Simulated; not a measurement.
# Geometry relaxation of CH12O5 (part 2 of 3)

The same run, continued: CH12O5 (disordered cell, 18 atoms in the cell); DFT PBE-D3(BJ), scalar-relativistic, plane waves, PAW, no spin polarisation; cutoff 420 eV, 1×1×1 k-mesh, Fermi–Dirac smearing of 0.02 eV. It belongs to a series of runs on one base structure; here: start relaxed.

Output, continued
```
--- Relaxed structure (13 steps of the walk, 13 accepted, 0 SCFs on fresh bases) ---
  F+E_penalty+E_count = -3280.95834446 eV   max|allowed force component| = 2.256e-1 eV/Å
  atoms:
    - { symbol: O, position: [0.2563064462055981, 0.9365828135541784, 0.603058069224284] }
    - { symbol: H, position: [0.2734138519004532, 0.7685563699548318, 0.5812521343176489] }
    - { symbol: H, position: [0.08925321772119674, 0.9558302986751807, 0.6282115568129276] }
    - { symbol: O, position: [0.9184183257825429, 0.48100135904433544, 0.5143658215700996] }
    - { symbol: H, position: [1.064805805616686, 0.42193502204227806, 0.4422155346886924] }
    - { symbol: H, position: [0.8001689447593928, 0.46757406195148693, 0.3914353293589127] }
    - { symbol: O, position: [0.5847992837989302, 0.4488508464803251, 0.8692979078311298] }
    - { symbol: H, position: [0.5862341227016439, 0.6104107094894554, 0.9267543249025814] }
    - { symbol: H, position: [0.7141841952225582, 0.44689718665976963, 0.7554023223536723] }
    - { symbol: O, position: [0.3449334266621099, 0.32952600418611044, 0.34283980482692705] }
    - { symbol: H, position: [0.3820528389993524, 0.3219470449112365, 0.17669552438000213] }
    - { symbol: H, position: [0.3381643844461321, 0.16752810281301808, 0.403750576042506] }
    - { symbol: C, position: [0.8599708212908308, 0.9604530184870896, 0.17889317681603528] }
    - { symbol: O, position: [0.6733240668731914, 0.9395044865537464, 0.016019863719021456] }
    - { symbol: H, position: [0.9394749418799514, 0.7869218576511987, 0.19738029960804662] }
    - { symbol: H, position: [0.6304207617031227, 1.0948966041582218, -0.03866543772352292] }
    - { symbol: H, position: [0.9957769632727544, 1.0842227244134286, 0.11844472133518172] }
    - { symbol: H, position: [0.7935826011635533, 1.016502488974108, 0.35378966993585437] }
```

Trajectory as extended XYZ (Å, eV, eV/Å), 12 of the 13 frames kept, from step=1 to step=13
```
18
Lattice="5.7185 0.0000 0.0000 0.0000 5.7185 0.0000 0.0000 0.0000 5.7185" Properties=species:S:1:pos:R:3:forces:R:3 step=1 energy=-3279.39293
O     0.5700    5.9703    4.4825    0.6378   0.1019  -0.5339
H     1.1320    5.4564    3.8841   -0.0581   0.0326  -0.0495
H    -0.2653    5.4802    4.4982   -0.1107  -0.2791   0.0808
O     5.1579    2.5857    2.3436    0.2409   0.5096   0.6818
H     5.7855    2.4189    1.6250    0.0512  -0.0665   0.1358
H     4.2904    2.5053    1.9204   -0.1810  -0.0367  -0.1401
O     4.2506    2.5344    5.1583   -0.4541  -0.2808   0.0870
H     4.2087    3.3563    4.6477   -0.0513  -0.0715   0.0740
H     4.2568    1.8395    4.4836    0.5051   0.4916  -0.4831
O     2.3544    1.5094    1.7627   -0.2305   0.3335   0.2161
H     2.3554    1.8243    0.8468    0.0874   0.0077  -0.2560
H     2.2544    0.5496    1.6804    0.0204  -0.0489  -0.2125
C     4.8733    5.5764    1.1684    0.4073  -0.3176   0.8585
O     3.9314    5.3488    0.1263   -0.3408  -0.0938  -0.4760
H     5.0282    4.6143    1.6556   -0.0002  -0.0386  -0.1564
H     3.7813    6.1972   -0.3193   -0.3063  -0.0202   0.4377
H     5.8377    5.9329    0.7868   -0.0766  -0.0317  -0.0139
H     4.5032    6.2894    1.9151   -0.1407  -0.1917  -0.2503
18
Lattice="5.7185 0.0000 0.0000 0.0000 5.7185 0.0000 0.0000 0.0000 5.7185" Properties=species:S:1:pos:R:3:forces:R:3 step=2 energy=-3279.78468
O     0.6080    5.9790    4.4032   -0.0376  -0.0814  -0.2243
H     1.1550    5.4299    3.8269    0.0423  -0.0579  -0.1126
H    -0.2115    5.4540    4.5151    0.2153   0.0375   0.0430
O     5.1539    2.6729    2.4007    0.0227   0.0892   0.1344
H     5.8029    2.4151    1.7189    0.0360  -0.0393   0.4221
H     4.2996    2.5123    1.9545    0.0276   0.0467   0.0977
O     4.1285    2.4970    5.1334    0.2131  -0.8825  -1.6167
H     4.1918    3.3763    4.7079   -0.1950  -0.3419   0.4115
H     4.3989    1.8994    4.3644   -0.0315   1.1635   1.0115
O     2.2920    1.5448    1.7437   -0.1367   0.1247  -0.1394
H     2.3813    1.8437    0.8203    0.0810   0.0430  -0.0768
H     2.2636    0.5757    1.6557   -0.0040   0.1230  -0.1020
C     4.8697    5.5375    1.1799    0.2705  -0.0723   0.2991
O     3.9245    5.3205    0.1277   -0.2531   0.1295  -0.3380
H     5.0385    4.5721    1.6467   -0.0025  -0.0467  -0.0424
H     3.7066    6.1944   -0.2436   -0.1273  -0.1204   0.2628
H     5.8230    5.9204    0.7929   -0.0068  -0.0037  -0.0049
H     4.4796    6.2443    1.9180   -0.1142  -0.1111  -0.0250
18
Lattice="5.7185 0.0000 0.0000 0.0000 5.7185 0.0000 0.0000 0.0000 5.7185" Properties=species:S:1:pos:R:3:forces:R:3 step=3 energy=-3280.06576
O     0.6218    5.9801    4.3338   -0.1434  -0.1670  -0.1166
H     1.1623    5.3987    3.7816    0.0306  -0.0413  -0.0611
H    -0.1730    5.4381    4.5308    0.2139   0.1278  -0.0350
O     5.1415    2.7026    2.4858    0.1341  -0.0875  -0.1103
H     5.8389    2.3791    1.8768    0.0073   0.0036   0.5024
H     4.3181    2.5279    1.9856    0.0373   0.0339   0.1776
O     4.0442    2.4111    5.0709    1.0315  -0.3000  -1.9285
H     4.1011    3.3582    4.7959   -0.2860  -0.7230   0.4571
H     4.5652    1.9743    4.2954   -0.8323   0.9922   1.3845
O     2.2526    1.5963    1.6852   -0.1146   0.1232  -0.2100
H     2.4140    1.8775    0.7636    0.0441   0.0510  -0.0437
H     2.2547    0.6251    1.6141   -0.0282   0.1175  -0.0548
C     4.8659    5.5234    1.1787    0.1239  -0.0577   0.1181
O     3.9170    5.3138    0.1229   -0.1566   0.0171  -0.1417
H     5.0478    4.5523    1.6284    0.0176  -0.0290  -0.0101
H     3.6609    6.1932   -0.2068   -0.0132  -0.0166   0.0473
H     5.8124    5.9283    0.7948    0.0098   0.0314  -0.0099
H     4.4603    6.2094    1.9287   -0.0754  -0.0749   0.0351
18
Lattice="5.7185 0.0000 0.0000 0.0000 5.7185 0.0000 0.0000 0.0000 5.7185" Properties=species:S:1:pos:R:3:forces:R:3 step=4 energy=-3280.33543
O     0.6340    5.9616    4.2525   -0.0061  -0.1140  -0.1002
H     1.1702    5.3464    3.7313   -0.0147  -0.0455   0.0068
H    -0.1426    5.4267    4.5155    0.0841   0.0579  -0.0627
O     5.1739    2.7435    2.5679    0.2995  -0.3012  -0.1887
H     5.9074    2.3288    2.0569   -0.0581   0.1352   0.4361
H     4.3773    2.5132    2.0475    0.0207   0.0520   0.1432
O     4.0163    2.3479    5.0325    0.5448   0.5680  -0.9802
H     3.9684    3.3292    4.8938   -0.1061  -0.9412   0.3169
H     4.6280    2.0777    4.2790   -0.5973   0.4067   0.6404
O     2.1967    1.6792    1.5953   -0.0722   0.0618  -0.0991
H     2.4307    1.9254    0.6789    0.0163   0.0544  -0.0475
H     2.2278    0.7065    1.5702   -0.0444   0.1041  -0.0402
C     4.8593    5.5057    1.1770    0.0665  -0.0686   0.0448
O     3.9115    5.2923    0.1208   -0.1053  -0.1381  -0.0082
H     5.0641    4.5327    1.6141    0.0221  -0.0124  -0.0067
H     3.6475    6.1674   -0.2059    0.0033   0.1540  -0.0854
H     5.7965    5.9373    0.7971    0.0151   0.0634  -0.0235
H     4.4390    6.1678    1.9421   -0.0682  -0.0364   0.0538
18
Lattice="5.7185 0.0000 0.0000 0.0000 5.7185 0.0000 0.0000 0.0000 5.7185" Properties=species:S:1:pos:R:3:forces:R:3 step=5 energy=-3280.50340
O     0.6666    5.9099    4.1604    0.1172  -0.2440  -0.1591
H     1.1897    5.2227    3.7108   -0.1654   0.0803   0.1518
H    -0.1336    5.4325    4.4606    0.1032   0.0302  -0.0880
O     5.2378    2.7473    2.6487    0.3091  -0.3325  -0.2457
H     6.0137    2.3095    2.2192   -0.1750   0.1907   0.3105
H     4.4770    2.4896    2.0866    0.1222   0.0636   0.1494
O     3.9731    2.3228    5.0117   -0.0622   0.8591  -0.0943
H     3.8935    3.3111    4.9990   -0.0001  -0.8877   0.1229
H     4.6023    2.1587    4.2696   -0.0884   0.1527  -0.0713
O     2.1601    1.7616    1.5365   -0.0604  -0.0062  -0.0351
H     2.4232    1.9942    0.6238   -0.0104   0.0221  -0.0046
H     2.1671    0.7884    1.5222   -0.0338   0.0931  -0.0149
C     4.8444    5.4946    1.1726    0.0234  -0.0473   0.0127
O     3.8968    5.2824    0.1158   -0.0642  -0.1319   0.0328
H     5.0779    4.5182    1.5916    0.0209   0.0043  -0.0179
H     3.6395    6.1580   -0.2178    0.0149   0.1430  -0.0728
H     5.7687    5.9614    0.7979   -0.0096   0.0452  -0.0180
H     4.4081    6.1264    1.9573   -0.0406  -0.0342   0.0417
18
Lattice="5.7185 0.0000 0.0000 0.0000 5.7185 0.0000 0.0000 0.0000 5.7185" Properties=species:S:1:pos:R:3:forces:R:3 step=6 energy=-3280.61097
O     0.7168    5.8227    4.0692    0.1816  -0.7259  -0.2009
H     1.2148    5.0361    3.7446   -0.4687   0.5221   0.3100
H    -0.1287    5.4399    4.3963    0.3302   0.0800  -0.1755
O     5.3153    2.7552    2.7017    0.1058  -0.2262  -0.0896
H     6.1118    2.3075    2.3292   -0.0999   0.1103   0.1173
H     4.5796    2.4838    2.1149    0.1622   0.0403   0.0946
O     3.9291    2.3455    4.9935   -0.1793   0.5256   0.0870
H     3.8241    3.3198    5.0665    0.0359  -0.4664   0.0440
H     4.5594    2.2567    4.2425    0.0565   0.0897  -0.1850
O     2.1227    1.8096    1.5178   -0.0136  -0.0276  -0.0312
H     2.3968    2.0348    0.6062   -0.0392   0.0127   0.0331
H     2.1117    0.8373    1.5078   -0.0259   0.0389   0.0257
C     4.8288    5.4902    1.1658    0.0144  -0.0152  -0.0138
O     3.8778    5.2905    0.1089   -0.0532  -0.0029   0.0216
H     5.0913    4.5077    1.5565    0.0198   0.0474  -0.0385
H     3.6352    6.1724   -0.2275    0.0282   0.0378  -0.0314
H     5.7385    5.9937    0.7967   -0.0472   0.0023   0.0130
H     4.3810    6.0858    1.9757   -0.0077  -0.0429   0.0194
18
Lattice="5.7185 0.0000 0.0000 0.0000 5.7185 0.0000 0.0000 0.0000 5.7185" Properties=species:S:1:pos:R:3:forces:R:3 step=8 energy=-3280.73624
O     0.8905    5.5778    3.9002   -0.4896  -0.6813   0.0154
H     1.1859    4.6617    3.6935   -0.2493   0.5519   0.1579
H    -0.0573    5.4404    4.1582    0.7772   0.0842  -0.2384
O     5.3796    2.7288    2.7979    0.0323  -0.0690  -0.0200
H     6.2151    2.3140    2.4806    0.0084   0.0340  -0.0251
H     4.7100    2.4702    2.1366    0.0384   0.0119   0.0399
O     3.8087    2.4950    4.9852    0.0097   0.0989  -0.0555
H     3.7274    3.4520    5.1575   -0.0082  -0.0673  -0.0084
H     4.4598    2.4513    4.2388   -0.1006   0.0228   0.0628
O     2.1282    1.8569    1.6188   -0.0131  -0.1926  -0.0595
H     2.3790    2.0554    0.6947   -0.0258   0.0452   0.0475
H     2.0747    0.8837    1.6389    0.0022   0.1225   0.0775
C     4.8083    5.4900    1.1197   -0.0406   0.0037  -0.0197
O     3.7917    5.3421    0.1176    0.0836   0.0226   0.1063
H     5.1000    4.4921    1.4482    0.0010   0.0272  -0.0545
H     3.5967    6.2287   -0.2346   -0.0163   0.0154  -0.0346
H     5.6971    6.0103    0.7237   -0.0294  -0.0040   0.0133
H     4.4106    6.0388    1.9907    0.0202  -0.0263  -0.0049
18
Lattice="5.7185 0.0000 0.0000 0.0000 5.7185 0.0000 0.0000 0.0000 5.7185" Properties=species:S:1:pos:R:3:forces:R:3 step=9 energy=-3280.76000
O     0.9669    5.4904    3.7402   -0.4815  -1.0168   0.2625
H     1.1497    4.5132    3.7050   -0.2088   1.0301  -0.0137
H     0.0260    5.5045    4.0523    0.7627   0.0023  -0.2965
O     5.3816    2.7206    2.8322    0.0026  -0.1050  -0.0320
H     6.2274    2.3203    2.5223    0.0262   0.0178  -0.0694
H     4.7293    2.4683    2.1513    0.0279   0.0299   0.0641
O     3.7384    2.5397    4.9803    0.0462   0.0636  -0.0914
H     3.6734    3.4953    5.1676   -0.0073  -0.0421  -0.0085
H     4.4059    2.4922    4.2480   -0.1520   0.0206   0.1084
O     2.1210    1.8572    1.6645    0.0061  -0.0924  -0.0906
H     2.3558    2.0418    0.7335   -0.0103   0.0621   0.0653
H     2.0931    0.8858    1.7141   -0.0423   0.0105   0.1233
C     4.8174    5.4970    1.1132   -0.0612  -0.0403  -0.0694
O     3.7843    5.3639    0.1271    0.0751   0.0422   0.1017
H     5.1275    4.4936    1.4069   -0.0002   0.0358  -0.0338
H     3.5854    6.2533   -0.2156   -0.0037  -0.0100  -0.0482
H     5.6930    6.0373    0.7159   -0.0120   0.0107   0.0176
H     4.4299    6.0153    2.0076    0.0320  -0.0193   0.0100
18
Lattice="5.7185 0.0000 0.0000 0.0000 5.7185 0.0000 0.0000 0.0000 5.7185" Properties=species:S:1:pos:R:3:forces:R:3 step=10 energy=-3280.82105
O     1.1059    5.4490    3.6242   -0.2823  -0.7046   0.1535
H     1.2588    4.4743    3.5996   -0.0789   0.7010  -0.0303
H     0.1658    5.4945    3.9097    0.4644   0.0290  -0.1997
O     5.3555    2.7182    2.8792   -0.0027  -0.1081  -0.0864
H     6.2106    2.3467    2.5530   -0.0097   0.0382  -0.0635
H     4.7068    2.4801    2.1892    0.0365   0.0479   0.0843
O     3.6483    2.5575    4.9882    0.0460   0.0587  -0.0942
H     3.6027    3.5097    5.2003   -0.0168  -0.0592  -0.0236
H     4.3322    2.5118    4.2722   -0.1547   0.0200   0.1316
O     2.1042    1.8764    1.7539    0.0405  -0.2440  -0.2352
H     2.3297    1.9743    0.8046   -0.0528   0.0731   0.2191
H     2.0421    0.9116    1.9000   -0.0436   0.1453   0.1371
C     4.8230    5.5022    1.0828   -0.1138  -0.0748  -0.1584
O     3.7709    5.3688    0.1172    0.1398   0.0436   0.1472
H     5.1524    4.4982    1.3543   -0.0010   0.0347  -0.0293
H     3.5677    6.2556   -0.2289   -0.0033  -0.0258  -0.0314
H     5.6826    6.0593    0.6746   -0.0029   0.0158   0.0268
H     4.4467    6.0011    1.9923    0.0348   0.0093   0.0518
18
Lattice="5.7185 0.0000 0.0000 0.0000 5.7185 0.0000 0.0000 0.0000 5.7185" Properties=species:S:1:pos:R:3:forces:R:3 step=11 energy=-3280.84102
O     1.2400    5.4191    3.6427   -1.1509  -0.9064  -0.1154
H     1.2615    4.4320    3.5209    0.1180   0.9459   0.1080
H     0.2561    5.5573    3.7486    1.0961  -0.0202  -0.1004
O     5.3309    2.6994    2.8974    0.0017  -0.0790  -0.1336
H     6.1831    2.3427    2.5458    0.0290   0.0470  -0.0408
H     4.6786    2.5067    2.1960    0.0327   0.0562   0.1225
O     3.5711    2.5710    4.9797    0.0612   0.0544  -0.0649
H     3.5405    3.5201    5.2103   -0.0203  -0.0548  -0.0330
H     4.2725    2.5251    4.2824   -0.1721   0.0071   0.1414
O     2.0889    1.8774    1.8063    0.0159  -0.1301  -0.2055
H     2.3193    1.9454    0.8573   -0.0612   0.0724   0.1428
H     2.0241    0.9205    1.9923   -0.0100   0.0092   0.1771
C     4.8412    5.4992    1.0780   -0.0916  -0.0517  -0.1922
O     3.7786    5.3704    0.1259    0.1590   0.0370   0.1936
H     5.1854    4.4943    1.3267    0.0072   0.0225  -0.0449
H     3.5701    6.2574   -0.2166   -0.0086  -0.0227  -0.0386
H     5.6895    6.0731    0.6690   -0.0102  -0.0054   0.0198
H     4.4747    5.9781    2.0036    0.0045   0.0184   0.0651
18
Lattice="5.7185 0.0000 0.0000 0.0000 5.7185 0.0000 0.0000 0.0000 5.7185" Properties=species:S:1:pos:R:3:forces:R:3 step=12 energy=-3280.93024
O     1.3463    5.3944    3.4914   -0.3037  -0.3306  -0.0138
H     1.3782    4.4223    3.3782    0.0835   0.3119   0.0220
H     0.3884    5.5517    3.6224    0.2941   0.0051  -0.0302
O     5.2955    2.7064    2.9104   -0.0479  -0.0119  -0.0406
H     6.1414    2.3708    2.5203    0.0370  -0.0024  -0.0290
H     4.6222    2.5356    2.2263    0.0019   0.0477   0.0547
O     3.4852    2.5877    5.0001    0.0313  -0.0245  -0.0782
H     3.4690    3.5335    5.2414   -0.0204  -0.0167   0.0131
H     4.1916    2.5389    4.3130   -0.0987   0.0145   0.0739
O     2.0193    1.8576    1.8723    0.0536  -0.1103  -0.1344
H     2.2387    1.8310    0.9212   -0.0491   0.0644   0.1497
H     1.9793    0.9257    2.1871   -0.0258   0.0599   0.0561
C     4.8819    5.5101    1.0670   -0.0168  -0.0804  -0.0056
O     3.7988    5.3858    0.1498    0.0363   0.0175   0.0089
H     5.2820    4.5079    1.2371   -0.0022   0.0520  -0.0136
H     3.5707    6.2711   -0.1832    0.0230   0.0082  -0.0276
H     5.6914    6.1463    0.6725   -0.0492   0.0124   0.0175
H     4.5261    5.9123    2.0389    0.0530  -0.0174  -0.0223
18
Lattice="5.7185 0.0000 0.0000 0.0000 5.7185 0.0000 0.0000 0.0000 5.7185" Properties=species:S:1:pos:R:3:forces:R:3 step=13 energy=-3280.95834
O     1.4657    5.3558    3.4486   -0.0033  -0.0831   0.0133
H     1.5635    4.3950    3.3239    0.0476   0.0827  -0.0012
H     0.5104    5.4659    3.5924   -0.0407  -0.0542   0.0207
O     5.2520    2.7506    2.9414   -0.2087   0.0077  -0.2088
H     6.0891    2.4128    2.5288    0.0017   0.0005   0.0461
H     4.5757    2.6738    2.2384    0.1510   0.0013   0.2256
O     3.3442    2.5667    4.9711    0.0101   0.1884   0.1021
H     3.3524    3.4906    5.2996    0.0122  -0.1614  -0.1184
H     4.0840    2.5556    4.3198   -0.0691  -0.0116  -0.0051
O     1.9725    1.8844    1.9605   -0.0034  -0.0635  -0.1040
H     2.1848    1.8410    1.0104   -0.0285  -0.0600   0.0914
H     1.9338    0.9580    2.3088    0.0715   0.1131  -0.0712
C     4.9177    5.4923    1.0230    0.0811  -0.0215   0.1319
O     3.8504    5.3725    0.0916    0.0408  -0.0012  -0.0354
H     5.3724    4.5000    1.1287   -0.0201   0.1698  -0.0136
H     3.6050    6.2611   -0.2211   -0.0372   0.0299   0.0083
H     5.6943    6.2001    0.6773   -0.1251  -0.0881   0.0602
H     4.5381    5.8128    2.0231    0.1198  -0.0488  -0.1418
```

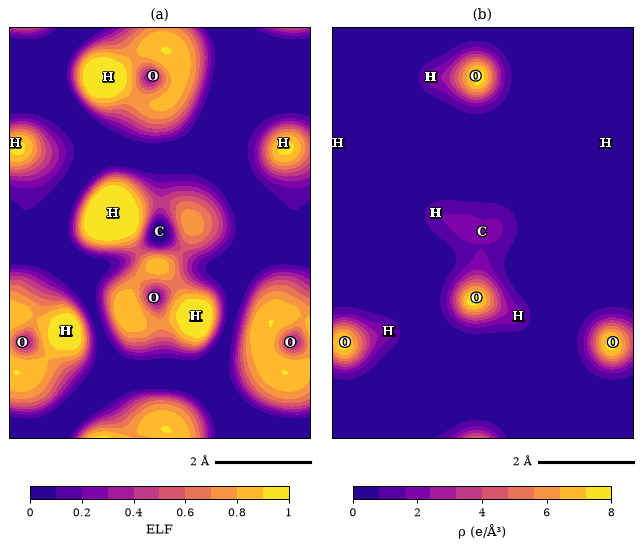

(a) electron localisation function; (b) valence electron density on the (101̄) plane of the calculation cell. Atoms in the plane: O, H and C. O–H (0.97 Å): ρ at the midpoint is about 3.8 e/Å³; the ELF climbs to about 1 towards the hydrogen, as it does in any bond to H (a covalent bond by its length). Away from the nuclei the density in this plane falls to 0.007 e/Å³ at its lowest. The plotted fields are those of the smooth pseudo-waves, so they aren't physical inside the PAW spheres.

The run was set up as follows.

The input
```yaml
accuracy: low
crystal:
  lattice:
    - [5.718479, 0.0, 0.0]
    - [0.0, 5.718479, 0.0]
    - [0.0, 0.0, 5.718479]
  atoms:
    - { symbol: O, position: [0.0996721, 1.0440399, 0.7838685] }
    - { symbol: H, position: [0.197953, 0.954177, 0.6792107] }
    - { symbol: H, position: [-0.0463908, 0.9583319, 0.7866099] }
    - { symbol: O, position: [0.9019699, 0.45216, 0.4098368] }
    - { symbol: H, position: [1.0117223, 0.4229989, 0.2841714] }
    - { symbol: H, position: [0.7502676, 0.4381147, 0.3358309] }
    - { symbol: O, position: [0.7433143, 0.4431866, 0.9020438] }
    - { symbol: H, position: [0.7359779, 0.5869302, 0.8127594] }
    - { symbol: H, position: [0.7443934, 0.3216736, 0.7840557] }
    - { symbol: O, position: [0.4117171, 0.2639545, 0.3082517] }
    - { symbol: H, position: [0.4118902, 0.3190197, 0.1480782] }
    - { symbol: H, position: [0.3942275, 0.0961015, 0.2938564] }
    - { symbol: C, position: [0.8521972, 0.9751589, 0.2043123] }
    - { symbol: O, position: [0.6874948, 0.9353494, 0.0220882] }
    - { symbol: H, position: [0.8792865, 0.8069064, 0.2895111] }
    - { symbol: H, position: [0.6612491, 1.0837164, -0.0558301] }
    - { symbol: H, position: [1.0208544, 1.0374912, 0.1375892] }
    - { symbol: H, position: [0.7874885, 1.0998302, 0.3348971] }
basis:
  ecutwfc: 420.0
kpoints:
  mp_grid: { grid: [1, 1, 1] }
hamiltonian:
  xc: pbe
  dispersion: d3bj
scf:
  occupations: { method: fermi_dirac, width: 0.02 }
  lower_state_search: "off"
relax:
  f_tol: 0.3
  max_steps: 15
  adjacent_minimum: "off"
output:
  write_density: true
  write_potential: true
  elf: true
  volumetric_format: npy
```

Launched with:
```bash
dft run input.yaml --threads 1 --pin off --max-ram 3072MiB --backend cpu --events-out ev --progress --plain --runs-dir out
```

A run of the PBE-D3(BJ) relaxation behind this (18 atoms in its input) took 93 s (wall time) on one thread of Intel Xeon at 2.5 GHz (Skylake/Cascade Lake). The host was shared, so the time is rough. The program was a development build.
